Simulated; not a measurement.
# Offsets and T(E) for MgO/LiF, part 5 of 5

Is the second crystal in MgO/LiF a barrier for electrons, for holes, or both? The lead is MgO rock salt(001) and the layer set into it LiF rock salt(001), on a common net of side 2.878 Å (-4.2 % and +0.0 % against typed lattice constants near PBE's). Layer spacings come from each crystal relaxed along the normal on that net, and the joins take the mean spacing. The first steps treat the bulk crystals alone. LDA has lattice constants of its own, so the true strain differs.

LDA DFT, plane waves, PAW files (the session's first sound run).

So far. Step 13 (Relaxation): The largest force component on a free atom ends at 0.024 eV/Å. Step 14 (T(E) with relaxed joins, stack MgO 9 / LiF 8, barrier …): At the listed wavevectors the lead's channels close after +0.04 eV and open again at +5.43 eV (grid energies). At +5.63 eV, 0.2 eV over the upper of these grid energies, the mean transmission is 4.6e-5, and at -0.16 eV it is 1.8e-14.

The structure was built from a prototype and need not be the compound's stable phase.

## Step 15: Band offsets on the relaxed joins

This step: Band offsets by the line-up of averaged potentials, LDA DFT, plane waves, PAW files.

The spacings at the joins set the interface dipole, so the alignment is repeated on the relaxed stack.

align.yaml

```yaml
offset:
  left: { bulk: { run: MgO.run }, window: [6.799, 11.014], period: 2.1074 }
  right: { bulk: { run: LiF.run }, window: [24.164, 27.98], period: 1.9081 }
  interface: { run: relaxed.run, axis: 3 }
```

On the command line:

```sh
dft align-bands align.yaml -- --threads 4 --pin off
```

Numbers of over 12 decimals in the logs are rounded to 6 here.

Log:

```text
valence offset -2.915 eV, conduction offset +0.861 eV (right less left)
[...]
line-up +3.5923 eV
```

Wall time 0.09 s (4 threads of Arm Neoverse V1, shared host).

Numbers from this step:

```
valence-band offset                            : -2.915 eV
conduction-band offset                         : 0.8613 eV
line-up of the mean potentials                 : 3.592 eV
climb of the potential across the left window  : 1.93e-5 eV
climb of the potential across the right window : -0.006254 eV
```

The valence offset is -2.92 eV. Inside the windows the averaged potential varies by 0.018 eV at most, within the program's limit of 0.03 eV. By hand: the valence edge lies +5.661 eV from the mean potential in the first crystal and -0.847 eV in the second, and the means differ by +3.592 eV across the join, so the offset is (-0.847) − (+5.661) + (+3.592) = -2.915 eV.

## Step 16: A repeat with changed settings: output.transmission.temperature = 77.0

This step: LDA DFT, plane waves, PAW files; ballistic transmission by layer matching, the first crystal as both leads; changed: output.transmission.temperature = 77.0.

System of this step: MgO (9) / LiF (2). The cell holds 22 atoms: 9 O, 9 Mg, 2 F and 2 Li. Cell: a = 2.878 Å, b = 2.878 Å, c = 22.873 Å, α = 86.4°, β = 86.4°, γ = 90.0°. Regions: 0: MgO, 18 atoms (9 O and 9 Mg); 1: LiF, 4 atoms (2 F and 2 Li). The structure's axis is c.

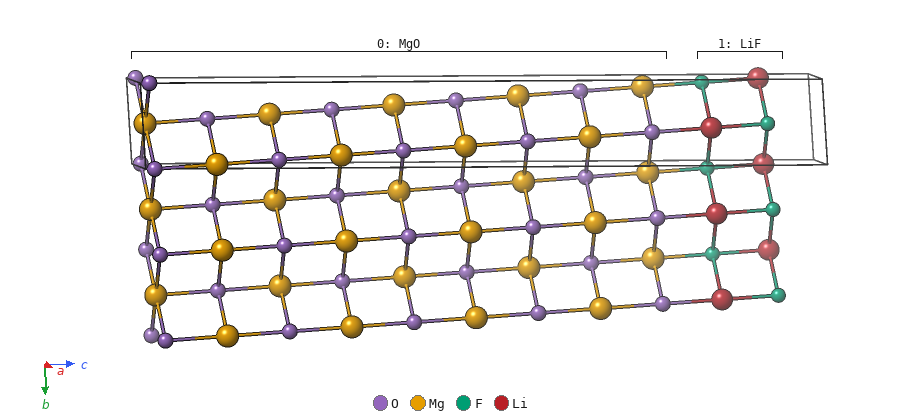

The cell of this step (oxygen purple, magnesium orange, fluorine teal, lithium red). 1×3×1 cells are drawn. Some periodic images of atoms are drawn too.

This run repeats an earlier one, its twin (the barrier run, MgO 9 / LiF 2), with one setting changed (output.transmission.temperature; files written aside). It is meant to test how the leads' temperature enters. Where the input is shown as a difference, that is against the step before, not the twin.

input.yaml

```yaml
crystal:
  lattice:
    - [2.878, 0.0, 0.0]
    - [0.0, 2.878, 0.0]
    - [1.439, 1.439, 22.7824405444]
  atoms:
    - { symbol: O, position: [0.0, 0.0, 0.0] }
    - { symbol: Mg, position: [0.5, 0.5, 0.0] }
    - { symbol: O, position: [0.4537501195, 0.4537501195, 0.0924997609] }
    - { symbol: Mg, position: [-0.0462498805, -0.0462498805, 0.0924997609] }
    - { symbol: O, position: [-0.0924997609, -0.0924997609, 0.1849995219] }
    - { symbol: Mg, position: [0.4075002391, 0.4075002391, 0.1849995219] }
    - { symbol: O, position: [0.3612503586, 0.3612503586, 0.2774992828] }
    - { symbol: Mg, position: [-0.1387496414, -0.1387496414, 0.2774992828] }
    - { symbol: O, position: [-0.1849995219, -0.1849995219, 0.3699990437] }
    - { symbol: Mg, position: [0.3150004781, 0.3150004781, 0.3699990437] }
    - { symbol: O, position: [0.2687505977, 0.2687505977, 0.4624988047] }
    - { symbol: Mg, position: [-0.2312494023, -0.2312494023, 0.4624988047] }
    - { symbol: O, position: [-0.2774992828, -0.2774992828, 0.5549985656] }
    - { symbol: Mg, position: [0.2225007172, 0.2225007172, 0.5549985656] }
    - { symbol: O, position: [0.1762508367, 0.1762508367, 0.6474983265] }
    - { symbol: Mg, position: [-0.3237491633, -0.3237491633, 0.6474983265] }
    - { symbol: O, position: [-0.3699990437, -0.3699990437, 0.7399980875] }
    - { symbol: Mg, position: [0.1300009563, 0.1300009563, 0.7399980875] }
    - { symbol: F, position: [0.0859382471, 0.0859382471, 0.8281235058] }
    - { symbol: Li, position: [-0.4140617529, -0.4140617529, 0.8281235058] }
    - { symbol: F, position: [-0.4559372908, -0.4559372908, 0.9118745816] }
    - { symbol: Li, position: [0.0440627092, 0.0440627092, 0.9118745816] }
kpoints:
  mp_grid: { grid: [8, 8, 1] }
scf:
  occupations: { method: fixed }
  max_iter: 120
hamiltonian:
  xc: lda
output:
  eigenvalues: true
  transmission:
    leads: [[8, 10]]
    kpoints: [[0.0, 0.0]]
    e_range: [-1.5, 7.3]
    de: 0.11
    temperature: 77.0
  write_potential: true
  write_density: true
  volumetric_format: npy
```

On the command line:

```sh
dft run input.yaml --threads 4 --pin off --max-ram 10240MiB --backend cpu --events-out ev --progress --plain --runs-dir out
```

Log:

```text
[...]
Crystal: 22 atoms, lattice volume = 188.704 Å³
Basis set: ecut = 420 eV, 3689 PW (Γ)
Bands: 104, of which v1, the nominal top of the filled ones, is band 82 counted from 1 (81 counted from 0)
Symmetry: 4 space group operations
k-points: 21 of 64
[...]
SCF iter   1: F=—  HF=-24137.781232 eV  |F-HF|=—  |Δ(HF+E_count)|=         —  Δρ=1.94e-2  dr2=5.54e-1  ethr=1.77e-3  ⟨swp⟩=5.2  Hψ=7888  notcnv=0  defer=397
[...]
SCF iter   8: F=-24137.565089 eV  HF=-24137.565089 eV  |F-HF|=4.16e-8  |Δ(HF+E_count)|=   8.47e-8  Δρ=6.61e-6  dr2=5.43e-8  ethr=6.10e-11  ⟨swp⟩=12.7  Hψ=10572  notcnv=0
SCF 1 converged in 8 iterations: F = -24137.565089 eV  dr2 = 5.43e-8
[...]
transmission: 4 of 38 steps passed
transmission: 8 of 38 steps passed
[...]
transmission: 38 of 38 steps passed
SCF converged after 8 iterations
Free energy (F): -24137.565089 eV
[...]
Internal energy: -24137.565089 eV  (E = F + TS)
E sigma→0 (E₀):  -24137.565089 eV
Fermi energy:    7.885377 eV
[...]
--- Band table (eV; the first three rows and the last of 21) ---
  k-point 0: bands = [... 78 lower, 7.7844, 7.8130, 7.8854, 7.8854, 13.2815, 13.8322, 13.9633, 15.2505, ... 18 higher]
  k-point 1: bands = [... 78 lower, 7.7118, 7.7452, 7.8153, 7.8373, 13.8525, 14.2717, 14.3836, 15.4183, ... 18 higher]
  k-point 2: bands = [... 78 lower, 7.4989, 7.5256, 7.6322, 7.6998, 14.7382, 15.2662, 15.3280, 15.7061, ... 18 higher]
  k-point 20: bands = [... 78 lower, 6.4453, 6.4995, 6.6323, 6.6425, 16.9546, 16.9592, 17.3420, 17.3602, ... 18 higher]
--- Transmission ---
  basis      : 69 plane waves across, 38 finite elements along
  points     : 1, as listed
[...]
channels       : 0.000000e0 a spin
[...]
slowest decay  : 0.3507 /Å at (0.0000, 0.0000)
  junction   : crystal 0 to crystal 0, 8.79 to 29.46 Å
    transmission   : 0.000000e0 a spin
[...]
```

The job ended after 9.6 s (4 threads; peak memory 0.79 GiB).

Numbers from this step:

```yaml
free_energy: -24137.5651 eV
fermi_energy: 7.885 eV
gap_on_the_k_mesh: 5.396 eV
```

One spin. The transmission, mean over the listed wavevectors by energy, zero at the highest filled level on the SCF mesh:

```
energy (eV)  transmission, mean over the listed wavevectors
     -1.500                                         0.00391
     -0.950                                         0.00343
     -0.510                                         0.00265
      0.040                                          2.7e-4
      0.480                                               0
      1.030                                               0
      1.470                                               0
      2.020                                               0
      2.460                                               0
      3.010                                               0
      3.450                                               0
      4.000                                               0
      4.550                                               0
      4.990                                               0
      5.430                                           0.953
      5.540                                           0.931
      5.980                                           0.876
      6.530                                           0.883
      6.970                                           0.916
```

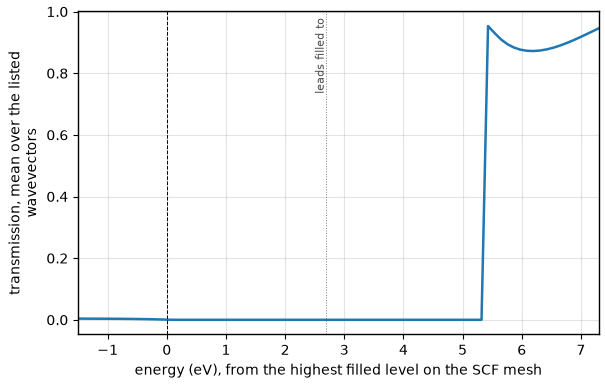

Transmission, mean over the listed wavevectors against energy.

The temperature enters the conductance and not T(E) itself. No conductance was computed here for it to change.

## Step 17: What came out

* valence-band offset (barrier less lead): -3.65 eV
* conduction-band offset (barrier less lead): 0.124 eV
* valence-band offset, relaxed joins: -2.92 eV
* conduction-band offset, relaxed joins: 0.861 eV

**Reading.** On joins as laid the valence offset is -3.65 eV and the conduction offset +0.12 eV. The second crystal's gap straddles the lead's (type I), so it is a barrier for electrons and for holes. Relaxing the joins moves the cell's gap from 5.43 to 5.51 eV. The offsets join the lowest edges, whatever their valley, so carriers of one wavevector can meet a higher barrier. On relaxed joins the offsets are -2.92 and +0.86 eV, of the same type. A semilocal functional narrows gaps, and that error enters the offsets. The transmission is the mean over the listed wavevectors alone, without spin-orbit coupling.

[Logs are printed without paths, hosts, clocks, repeated set-up lines and the standing remarks that a program may print on its own settings, such as how far it seeks lower states.]

[Hosts, paths, dates, database ids (printed as entryN), source tags and the programs' standing remarks are cut or masked in the printed files.]
